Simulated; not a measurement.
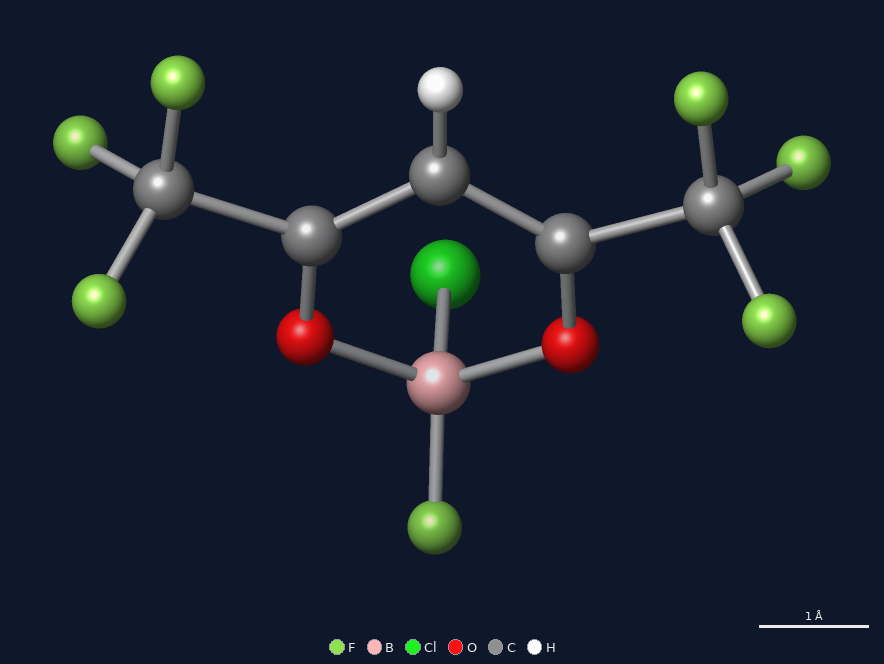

The structure as it stands in the input.

The calculation was set up as follows.

```yaml
crystal:
  periodic: [false, false, false]
  atoms:
    - {symbol: F, position_ang: [-2.068788, -2.131028, -1.098975]}
    - {symbol: B, position_ang: [-1.431505, -1.483924, -0.117302]}
    - {symbol: Cl, position_ang: [-1.871016, -1.965716, 1.577035]}
    - {symbol: O, position_ang: [-1.693659, 0.007536, -0.263505]}
    - {symbol: C, position_ang: [-0.794906, 0.861544, -0.009808]}
    - {symbol: C, position_ang: [-1.296551, 2.306224, -0.011340]}
    - {symbol: F, position_ang: [-0.307122, 3.152111, 0.261683]}
    - {symbol: F, position_ang: [-1.795624, 2.608585, -1.203109]}
    - {symbol: F, position_ang: [-2.244890, 2.454966, 0.902508]}
    - {symbol: C, position_ang: [0.536803, 0.555527, 0.204420]}
    - {symbol: C, position_ang: [0.889622, -0.760405, -0.034023]}
    - {symbol: C, position_ang: [2.352115, -1.206370, -0.065459]}
    - {symbol: F, position_ang: [2.656516, -1.666384, -1.272458]}
    - {symbol: F, position_ang: [3.163504, -0.191628, 0.219113]}
    - {symbol: F, position_ang: [2.549621, -2.168696, 0.824031]}
    - {symbol: O, position_ang: [0.066456, -1.687127, -0.288970]}
    - {symbol: H, position_ang: [1.270424, 1.314281, 0.416458]}
basis:
  gaussian: {orbitals: "6-31G*"}
hamiltonian: {xc: {name: revPBE}, dispersion: d4}
md: {timestep: 0.5 fs, n_steps: 20, ensemble: nvt_langevin, temperature: 700, initial_velocities: maxwell_boltzmann, friction: 0.01, seed: 842}
```

It was started with:

```sh
dft run in.yaml --threads 11 --pin off --events-out ev --progress --plain --max-ram 174080MiB --backend cuda --devices 0, --max-vram 75GiB
```

What the program printed (its end):

```
mean field -41502.57614703 eV, -1525.1915419470 hartree, gradient 2.0e-5 eV, S^2 0.000000; 1 other end points of the search recorded, 0 dependent functions left out
the calculation of the forces begins
reference -41502.57617787 eV, -1525.1915430803 hartree; 66, 66 occupied and 180, 180 virtual orbitals, 2373 factors
md step    20: t =    10.00 fs  T =   333.9 K  F+E_penalty+E_count = -41504.38562493 eV  E_kin = 0.733612 eV  (56 SCF iters, 3 dispersion substeps)
Total energy: -41504.38565577 eV, -1525.2580401666 hartree
Atom 0 at    -2.020003    -2.154580    -1.138574 Å, force    -0.570695     0.598581     1.235857 eV/Å
Atom 1 at    -1.510695    -1.444986    -0.034215 Å, force     0.877952    -0.967606    -3.825904 eV/Å
Atom 2 at    -1.872363    -1.960549     1.582700 Å, force    -0.396364    -0.203428     1.325353 eV/Å
Atom 3 at    -1.740735     0.036974    -0.295763 Å, force     0.948915    -0.056954     0.047583 eV/Å
Atom 4 at    -0.751515     0.869247    -0.101695 Å, force     0.674872    -0.497074     2.100625 eV/Å
Atom 5 at    -1.266138     2.271997    -0.036417 Å, force    -1.704897     1.156110     0.290288 eV/Å
Atom 6 at    -0.345215     3.159498     0.265759 Å, force     2.015676     0.980768     0.106327 eV/Å
Atom 7 at    -1.863423     2.637216    -1.178080 Å, force    -0.103853    -0.092910    -1.209641 eV/Å
Atom 8 at    -2.221403     2.434002     0.926269 Å, force    -0.225967    -0.857429     0.437762 eV/Å
Atom 9 at     0.592631     0.551385     0.334879 Å, force    -1.616762    -1.227031    -2.305778 eV/Å
Atom 10 at     0.925420    -0.780497    -0.071378 Å, force    -2.163973    -0.386363     1.670599 eV/Å
Atom 11 at     2.346625    -1.247948    -0.018950 Å, force     1.271969     1.948518    -1.440289 eV/Å
Atom 12 at     2.630872    -1.603574    -1.283346 Å, force     0.492444    -0.794679    -0.755707 eV/Å
Atom 13 at     3.248744    -0.170728     0.244102 Å, force    -1.134913    -1.282945     0.415067 eV/Å
Atom 14 at     2.535192    -2.249695     0.808810 Å, force     0.345562    -0.545446     0.796292 eV/Å
Atom 15 at     0.039257    -1.736879    -0.361875 Å, force     1.696987     2.164175     1.072285 eV/Å
Atom 16 at     1.393451     1.274430     0.506184 Å, force    -0.406955     0.063713     0.039282 eV/Å
Dipole moment:     0.604419     0.506008     0.088035 e Å
```

The run converged.

Timing: the run behind this (17 atoms in its input) took 16 s of wall time on one NVIDIA H100 GPU, with 11 threads of AMD EPYC 7R13. The host was shared with other jobs. The program was a development build.
